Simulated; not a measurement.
## Single-point calculation, with input and output: Nb₂N

The run: single-point calculation of Nb₂N (slab, 6 atoms in the cell). Method and program: DFT PBE+D3(BJ), scalar-relativistic, plane waves, PAW, PAW set soft_1, no spin polarisation.

Figures and captions count atoms from 1; the log counts them from 0 in places.

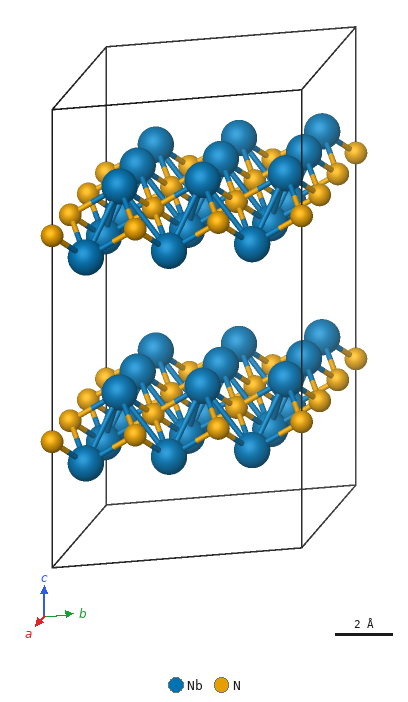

Figure 1. The structure as given in the input (ball-and-stick view of the 3 × 3 repeat of the cell, with the vacuum cut short, seen slightly off an axis).

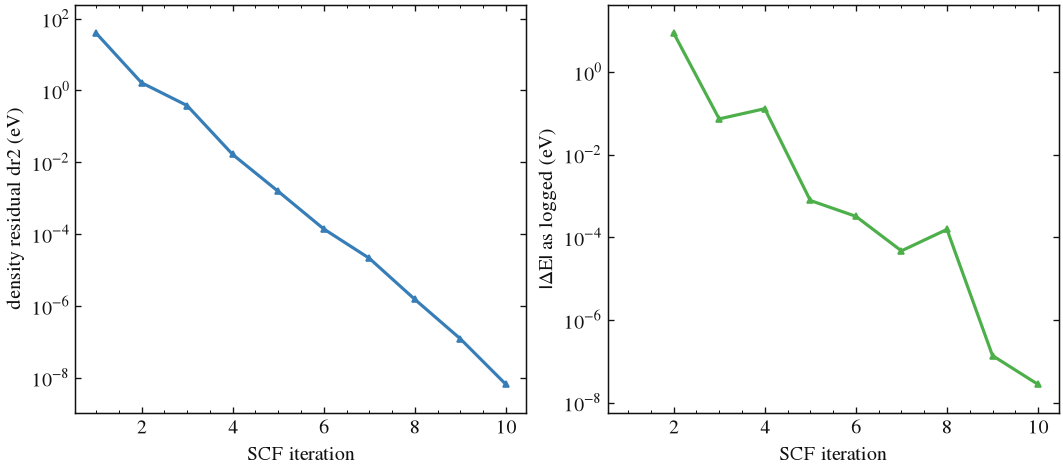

Figure 2. Convergence of the self-consistent field: density residual dr2 and size of the energy change against the SCF iteration. The residual falls at every step.

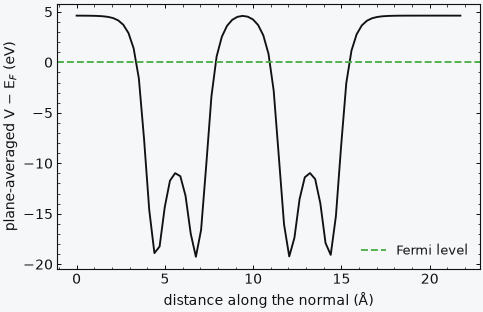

Figure 3. Plane average of the electrostatic potential energy of an electron across the cell, from the Fermi level. The vacuum level lies 4.62 eV above the Fermi level.

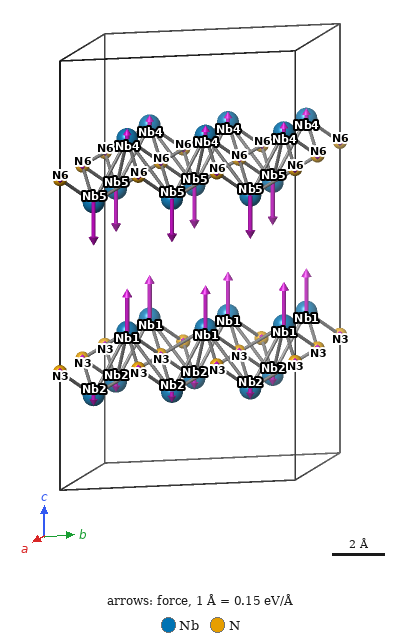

Figure 4. Forces on the atoms as pink arrows (ball-and-stick view of the 2 × 3 repeat of the cell, with the vacuum cut short, seen slightly off an axis; atoms are numbered from 1 in the order of the input). The largest act on Nb1, Nb5 (0.26 eV/Å). The geometry is not a stationary point of this energy.

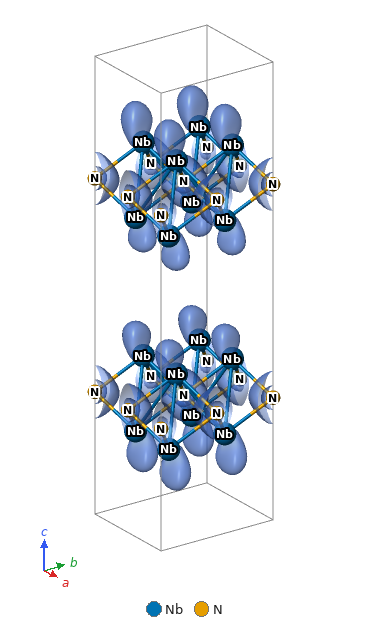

Figure 5. Isosurface of the electron localisation function at 0.65 (blue), seen slightly off an axis. Core shells and regions of very low density are left out. Sticks mark near contacts. Counts are for one cell; the picture repeats the cell along the surface. Profiles from the grid: Nb–N (2.13 Å): the ELF peaks at about 0.80 in the valence shell of N, 0.6 Å from its nucleus, and drops to about 0.20 between the two atoms (no shared pair; the contact is polar). Nb–Nb (2.89 Å): the ELF is about 0.25 at the midpoint (no localised pair between them). The fields are those of the smooth PAW valence density.

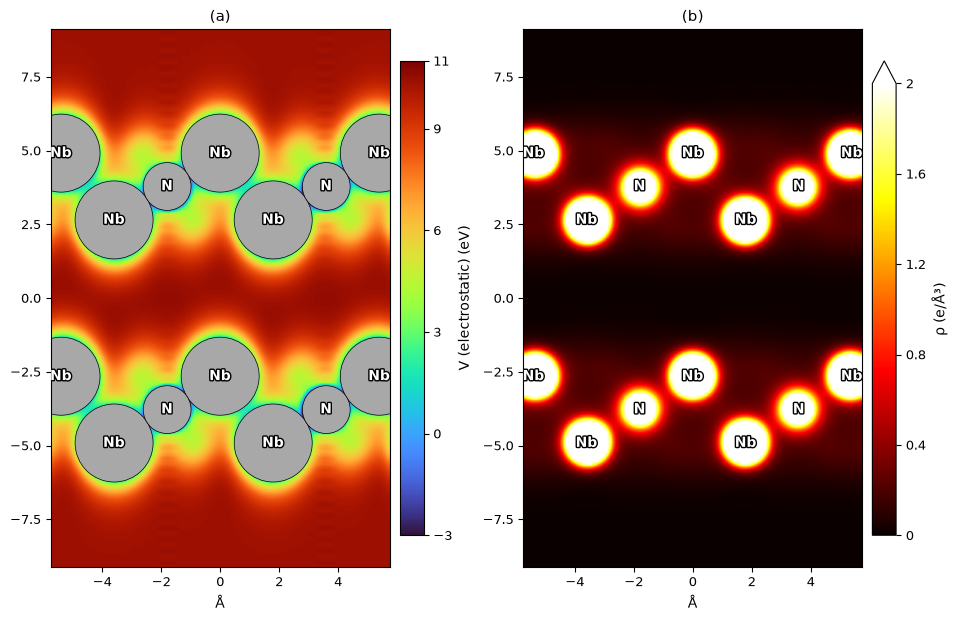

Figure 6. (a) electrostatic potential (local pseudopotential plus Hartree) felt by an electron; (b) valence electron density on the (110) plane of the calculation cell, a cut from vacuum to vacuum. Grey discs, where drawn, cover atomic cores. Nb–N (2.13 Å): ρ is about 0.67 e/Å³ halfway. Nb–Nb (2.89 Å): ρ is about 0.3 e/Å³ halfway. The density dies away to nearly zero in the vacuum.

The input and output of the run follow.

Input
```yaml
crystal:
  lattice:
    - [3.1149508251, 0.0, 0.0]
    - [-1.5574754126, 2.6976265461, 0.0]
    - [0.0, 0.0, 22.0289403215]
  atoms:
    - { symbol: Nb, position: [0.3333333333, 0.6666666667, 0.3070719727] }
    - { symbol: Nb, position: [0.6666666667, 0.3333333333, 0.2042767348] }
    - { symbol: "N", position: [0.0, 0.0, 0.2556743537] }
    - { symbol: Nb, position: [0.3333333333, 0.6666666667, 0.6504598093] }
    - { symbol: Nb, position: [0.6666666667, 0.3333333333, 0.5476645715] }
    - { symbol: "N", position: [0.0, 0.0, 0.5990621904] }
basis:
  ecutwfc: 420
kpoints:
  mp_grid: { grid: [12, 12, 1] }
hamiltonian:
  xc: pbe
  pseudopotentials: { kind: paw, paw: { folder: soft_1 } }
  dispersion: d3bj
scf:
  occupations: { method: gaussian, width: 0.1 }
output:
  forces: true
  eigenvalues: true
  write_density: true
  write_potential: true
  elf: true
  volumetric_format: npy
efield:
  axis: 3
  dipole_correction: true
  ramp_width: 0.04
```

Launched with:
```bash
dft run input.yaml --threads 1 --pin off --max-ram 3072MiB --backend cpu --events-out ev --progress --plain --runs-dir out
```

Output
```
Engine: dft, x86_64-unknown-linux-gnu
Pseudopotentials: kind: paw
Pseudopotential: Nb, paw, valence charge 13, recommended cutoff 420 eV (normal), [file]
Pseudopotential: N, paw, valence charge 5, recommended cutoff 420 eV (normal), [file]
Functional definition: PBE
  parameter kappa = 0.804
  parameter beta = 0.06672455060314922
  exchange = pbe_x(kappa = kappa, mu = beta*pi^2/3)
  correlation = pbe_c(beta = beta)
Crystal: 6 atoms, lattice volume = 185.109 Å³
Basis set: ecut = 420 eV, 3577 PW (Γ), exchange–correlation on 48×48×300 points (8 copies of the dense FFT grid, shifted against one another)
Bands: 38, of which v1, the nominal top of the filled ones, is band 31 counted from 1 (30 counted from 0)
Symmetry: 6 space group operations
k-points: 19 of 144 (time reversal used)
Non-local potential: Nb, projectors of the file, l = 0: 3, l = 1: 2, l = 2: 2, l = 3: 1
Non-local potential: N, projectors of the file, l = 0: 2, l = 1: 2, l = 2: 1
PAW form: soft (Blöchl's): semilocal exchange-correlation on the pseudo side does not see the compensation charge
PAW one-centre angular grid: Nb, 590 points (default); XC on 64 Gauss nodes
PAW one-centre angular grid: N, 110 points (default); XC on 64 Gauss nodes
Initial density: superposition of atomic densities (neutral atoms: chi_scale 0, normalization atom)
Initial wavefunctions: pseudopotential atomic-orbital guess
Functional: x = pbe(κ = 0.804, μ = 0.2195149727645171), c = pbe(β = 0.06672455060314922)
SCF iter   1: F=—  HF=-18987.774717 eV  |F-HF|=—  |Δ(HF+E_count)|=         —  Δρ=1.10e-1  dr2=3.98e1  ethr=3.10e-3  p=-0.000 e·Å  D=-3.64e-7 V/Å  ΔV_dip=0.00 eV  dr2_dipole=5.03e-8  V_vac-E_F(+/−)=5.77/5.77 eV  ⟨swp⟩=7.6  Hψ=3562  notcnv=0
efield: sawtooth ramp at fractional position 0.9074 (placed from the atoms, in the widest stretch of the axis that holds none; the zero of the levels goes with the place), width 0.0400; the density the first Hamiltonian is built on has a dipole p = -0.000 e·Å; the dipole correction subtracts the counter field D = -3.64e-7 V/Å, which shifts the + side's vacuum level by +0.00 eV against the − side's; the planar-averaged density in the ramp window peaks in size at 5.2e-5 e/Å³
preconditioner: auto → LDOS  [metal: Δε(μ)=0.027 eV  Ē_g=6.560 eV  σ=0.100 eV  W_gap=0.15  n_scr=14 (ndim 8)  ℏωp=13.9 eV  f_vac=0.413  D(μ)=5.19/eV (n_scr^D=14)  β→1.0]
SCF iter   2: F=—  HF=-18979.011943 eV  |F-HF|=—  |Δ(HF+E_count)|=    8.76e0  Δρ=3.35e-2  dr2=1.64e0  ethr=3.10e-3  p=0.000 e·Å  D=8.94e-5 V/Å  ΔV_dip=-0.00 eV  dr2_dipole=1.42e-3  V_vac-E_F(+/−)=5.00/5.00 eV  ⟨swp⟩=4.1  Hψ=2033  notcnv=0  defer=23
SCF iter   3: F=—  HF=-18978.938804 eV  |F-HF|=—  |Δ(HF+E_count)|=   7.31e-2  Δρ=1.29e-2  dr2=3.80e-1  ethr=2.65e-3  p=-0.000 e·Å  D=-3.19e-4 V/Å  ΔV_dip=0.01 eV  dr2_dipole=1.06e-4  V_vac-E_F(+/−)=4.81/4.81 eV  ⟨swp⟩=3.2  Hψ=1591  notcnv=0  defer=23
SCF iter   4: F=—  HF=-18978.809777 eV  |F-HF|=—  |Δ(HF+E_count)|=   1.29e-1  Δρ=2.80e-3  dr2=1.65e-2  ethr=6.13e-4  p=-0.000 e·Å  D=-1.54e-4 V/Å  ΔV_dip=0.00 eV  dr2_dipole=1.87e-5  V_vac-E_F(+/−)=4.72/4.72 eV  ⟨swp⟩=3.1  Hψ=1741  notcnv=0  defer=24
SCF iter   5: F=—  HF=-18978.809001 eV  |F-HF|=—  |Δ(HF+E_count)|=   7.77e-4  Δρ=6.16e-4  dr2=1.55e-3  ethr=2.67e-5  p=-0.000 e·Å  D=-8.09e-5 V/Å  ΔV_dip=0.00 eV  dr2_dipole=2.35e-6  V_vac-E_F(+/−)=4.69/4.69 eV  ⟨swp⟩=2.7  Hψ=1365  notcnv=0  defer=24
SCF iter   6: F=—  HF=-18978.809321 eV  |F-HF|=—  |Δ(HF+E_count)|=   3.21e-4  Δρ=1.84e-4  dr2=1.39e-4  ethr=2.51e-6  p=-0.000 e·Å  D=-3.75e-5 V/Å  ΔV_dip=0.00 eV  dr2_dipole=1.47e-7  V_vac-E_F(+/−)=4.65/4.65 eV  ⟨swp⟩=2.4  Hψ=938  notcnv=0  defer=24
SCF iter   7: F=—  HF=-18978.809368 eV  |F-HF|=—  |Δ(HF+E_count)|=   4.69e-5  Δρ=5.04e-5  dr2=2.12e-5  ethr=2.25e-7  p=-0.000 e·Å  D=-3.04e-6 V/Å  ΔV_dip=0.00 eV  dr2_dipole=6.62e-11  V_vac-E_F(+/−)=4.63/4.63 eV  ⟨swp⟩=2.7  Hψ=1158  notcnv=0  defer=24
SCF iter   8: F=—  HF=-18978.809213 eV  |F-HF|=—  |Δ(HF+E_count)|=   1.55e-4  Δρ=1.74e-5  dr2=1.52e-6  ethr=3.43e-8  p=-0.000 e·Å  D=-4.61e-6 V/Å  ΔV_dip=0.00 eV  dr2_dipole=2.57e-10  V_vac-E_F(+/−)=4.63/4.63 eV  ⟨swp⟩=2.2  Hψ=1009  notcnv=0  defer=24
SCF iter   9: F=—  HF=-18978.809213 eV  |F-HF|=—  |Δ(HF+E_count)|=   1.37e-7  Δρ=7.04e-6  dr2=1.21e-7  ethr=2.46e-9  p=0.000 e·Å  D=2.95e-7 V/Å  ΔV_dip=-0.00 eV  dr2_dipole=7.58e-15  V_vac-E_F(+/−)=4.62/4.62 eV  ⟨swp⟩=3.1  Hψ=1304  notcnv=0  defer=24
SCF iter  10: F=-18978.809213 eV  HF=-18978.809213 eV  |F-HF|=2.20e-9  |Δ(HF+E_count)|=   2.75e-8  Δρ=1.93e-6  dr2=6.51e-9  ethr=1.61e-10  p=-0.000 e·Å  D=-1.02e-6 V/Å  ΔV_dip=0.00 eV  dr2_dipole=3.03e-12  V_vac-E_F(+/−)=4.62/4.62 eV  ⟨swp⟩=19.6  Hψ=6846  notcnv=0
WARN: efield: at this solve's end the planar-averaged density reaches 3.53e-5 e/Å³ inside the ramp window [0.8620, 0.9928] (bound 1e-5 e/Å³); the window's nearer edge stands 4.66 Å from this solve's nearest atom along the axis. Its work functions, free energy, forces, stress, dipole, levels and responses can be off, and this figure does not tell by how much. A short vacuum, a low `basis.ecutwfc` or `basis.ecutrho_ratio` and negative occupations (`scf.occupations.method`) can put density there. See the manual's quickstart, § The vacuum guard
SCF 1 converged in 10 iterations: F = -18978.809213 eV  dr2 = 6.51e-9
  greatest PAW one-centre occupation: 0.998 electrons in one spin orbital (limit 2), on the Nb atom at site 1 (counted from 0), in its partial waves of l = 0
WARN: The output density's exchange-correlation potential varies sharply where the density is thin. Do not read a vacuum level from v_tot or v_xc, or from such a field of the output density. On a cell that repeats whose density bears no net charge and no dipole along the vacuum's axis use v_es (v_loc + v_h of the components); under efield.dipole_correction with no amplitude use v_es + v_field, which holds any external_charges[].barrier, or the levels of the report's work_function block, which leave it out; under a non-zero efield.amplitude the vacuum is tilted and has no level; on a cell that repeats and bears such a dipole with no correction it is tilted too, and efield.dipole_correction with no amplitude gives each side of its ramp a level where efield: is served; in a cell that repeats whose density bears a net charge (total_charge, or a fill off its count) it is curved and has none; of a slab under crystal.periodic whose density bears no net charge use v_es, which has a level on each side, short of where the two are joined; of another it falls or rises all the way out and has none; of a slab beside external_charges read slab_vacuum_level instead, which it has where they leave it neutral. The grid or the basis barely resolves most such structure, and the values can differ between equally converged runs; as a rule a tighter scf.convergence.dr2_threshold does not remove it. Where the density itself ripples (under the LDA too) a higher basis.ecutwfc lessens it. The files hold the spikes' plane waves up to the density's cutoff. Files: v_tot_of_output_density and the like, and their columns of v_z.tsv (output.write_potential); v_xc_of_output_density and the like, and their columns of v_comp_z.tsv (output.write_potential_components). Measured: with its Gaussian average of σ = 0.25 Å subtracted twice, the exchange-correlation potential is over 0.1 eV at 3915 of the grid points where the equally averaged density (valence and model cores) is under 1e-3 e/Å³, and 0.760 eV at the most among them, at an averaged density of 3.0e-6 e/Å³. The input density's (outcome.potential() and, of a run that writes arrays, v_tot and v_xc) is over 0.1 eV, so measured, at 2233 points of its own thin density, 1.06 eV at the most. See output.write_potential in the manual, Limitations
SCF converged after 10 iterations
Free energy (F): -18978.809213 eV
Harris-Foulkes:  -18978.809213 eV  (|F-HF|=2.20e-9)
Internal energy: -18978.786944 eV  (E = F + TS)
E sigma→0 (E₀):  -18978.798078 eV
Entropy (-TS):   -0.022269 eV (-3.712 meV/atom)
Fermi energy:    5.747375 eV
Dipole field:    D = -0.000003 V/Å  (p = -0.000004 e·Å, saw-weighted, corrected)
Work function:   Φ+ = 4.6232 eV   Φ− = 4.6231 eV
Levels:          The Fermi level and band energies are counted from a zero that moves with the ramp; work functions are not
Vacuum region:   at the solve's end the planar-averaged density reaches 3.53e-5 e/Å³ inside the ramp window [0.8620, 0.9928] (bound 1e-5 e/Å³)
--- Per-component energies (eV) ---
  E_band       = -1008.882150
  E_kinetic    = 1748.320877
  E_local      = -29624.783425  (includes V_loc(G=0)·N_el)
  E_nonlocal   = 447.669216
  E_hartree    = 13939.542110
  E_xc         = -779.109234
  E_vxc        = -949.844620  (∫ρ·V_xc dr)
  E_paw        = -12583.747878  (= ΣΔE_a)
  E_vpaw       = -509.330886  (= ΣTr[D̂ρ^β])
  E_aug_tail   = 0.001883  (compensation charges beyond the density's cutoff)
  E_efield     = 0.000000  (sawtooth field / dipole correction)
  E_vefield    = 0.000000  (∫n·V_field dr)
  E_ewald      = 7875.391592
  E_disp       = -2.072084  (pairwise vdW)
  E_smearing   = -0.022269  (= −TS)
  E_closure    = 0.000000  (closes the sum)
  Σ components = -18978.809213   (vs F -18978.809213, Δ=0.00e0)
--- Forces (eV/Å), atoms counted from 1 ---
  atom   1  Nb     0.00000000     0.00000000     0.25572364
  atom   2  Nb    -0.00000000    -0.00000000    -0.06118060
  atom   3  N     -0.00000000     0.00000000     0.02423956
  atom   4  Nb     0.00000000     0.00000000     0.06118563
  atom   5  Nb    -0.00000000    -0.00000000    -0.25573921
  atom   6  N      0.00000000    -0.00000000    -0.02424314
  max |Σ_I F_I| component: 1.41e-5 eV/Å
--- Band table (eV; the first three rows and the last of 19) ---
  k-point 0: bands = ["-49.8350", "-49.8350", "-49.6752", "-49.6752", "-26.4958", "-26.4956", "-25.5854", "-25.5853", "-25.5485", "-25.5485", "-25.5485", "-25.5485", "-25.4317", "-25.4317", "-25.4317", "-25.4317", "-10.6987", "-10.6984", "-1.9847", "-1.9822", "-0.7137", "-0.7137", "-0.7137", "-0.7137", "3.8793", "4.2027", "4.7419", "4.8431", "4.8431", "4.8435", "4.8435", "5.0791", "5.0810", "5.7010", "6.7427", "6.7427", "6.7442", "6.7442"]
  k-point 1: bands = ["-49.8270", "-49.8270", "-49.6720", "-49.6720", "-26.4833", "-26.4831", "-25.6509", "-25.6508", "-25.5687", "-25.5687", "-25.5414", "-25.5413", "-25.4704", "-25.4704", "-25.4336", "-25.4336", "-10.6669", "-10.6666", "-1.8326", "-1.8303", "-0.8318", "-0.8302", "-0.6797", "-0.6796", "4.0395", "4.3282", "4.3784", "4.4724", "4.8574", "4.9699", "4.9704", "5.1401", "5.1424", "5.5662", "6.3201", "6.5042", "6.6844", "6.6862"]
  k-point 2: bands = ["-49.8046", "-49.8046", "-49.6636", "-49.6636", "-26.4517", "-26.4516", "-25.8013", "-25.8012", "-25.6187", "-25.6187", "-25.5829", "-25.5828", "-25.5366", "-25.5365", "-25.4434", "-25.4434", "-10.5928", "-10.5926", "-1.4737", "-1.4714", "-1.0334", "-1.0303", "-0.6005", "-0.6005", "3.7000", "3.7279", "4.3054", "4.5713", "4.7310", "4.8858", "5.3154", "5.3164", "5.3304", "5.7156", "6.3664", "6.7514", "6.7665", "6.7684"]
  k-point 18: bands = ["-49.6648", "-49.6648", "-49.6548", "-49.6548", "-26.2778", "-26.2778", "-26.1995", "-26.1995", "-26.1972", "-26.1972", "-25.8238", "-25.8237", "-25.6310", "-25.6310", "-25.6307", "-25.6306", "-10.4142", "-10.4142", "-0.9848", "-0.9848", "-0.9829", "-0.9829", "-0.0663", "-0.0660", "4.2166", "4.2443", "4.2886", "4.2886", "4.3039", "4.3039", "6.0127", "6.0761", "6.8962", "6.8962", "6.9571", "6.9571", "8.5601", "8.5601"]
```

Results in brief

| quantity | value |
| --- | --- |
| outcome | converged |
| electrons treated | 62 |
| free energy | −18978.8092 eV |
| work function, top face | 4.62 eV |
| work function, bottom face | 4.62 eV |
| Fermi energy | 5.747 eV |
| gap on the k-point mesh | none (metallic) |
| work function (upper face) | 4.62 eV |
| largest force (length of the vector) | 0.256 eV/Å |
| hardware | 1 thread of Intel Xeon (Granite Rapids), 32 GiB of memory available, shared host |
| wall time | 10 s |
| peak memory | 0.44 GiB |

Notes

The program warns: the density in the vacuum is higher than it should be, so vacuum levels may be off; the exchange-correlation potential is rough where the density is thin.
